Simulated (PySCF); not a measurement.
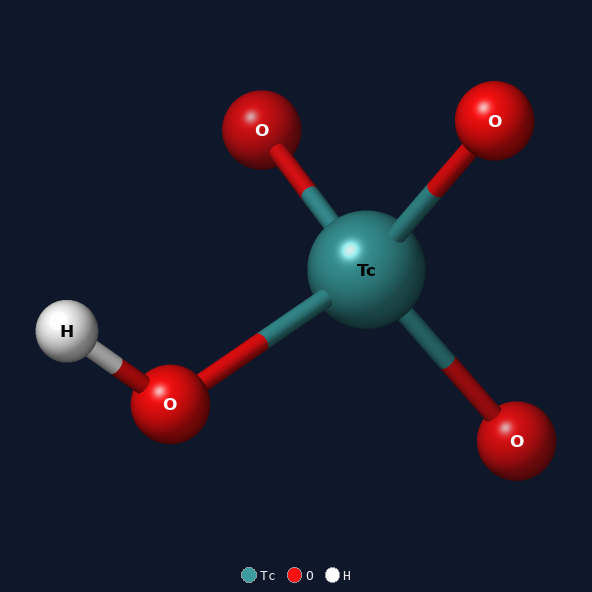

Charge 0, singlet. The geometry was computed by an optimisation with PBE0/def2-SVP with core potentials. Properties computed with RKS-based PBE0, Tc def2-SVP with ECP28, O def2-SVP, H def2-SVP; scalar-relativistic core potentials; density fitting (PySCF 2.14.0).

**Estimate the mean static polarisability.**

40.8 bohr³.

**What is the HOMO energy (Kohn–Sham orbital)?**

−9.84 eV.

**What is the dipole moment?**

2.88 D.

**What is the HOMO–LUMO gap?**

6.23 eV.

The search tried a few shapes and spins; others may lie lower.

Cost: the PySCF run behind this (6 atoms in its input) took 48 s of wall time on 2 threads of AMD EPYC 9R45 (Zen 5). The host was shared, so the time is rough.
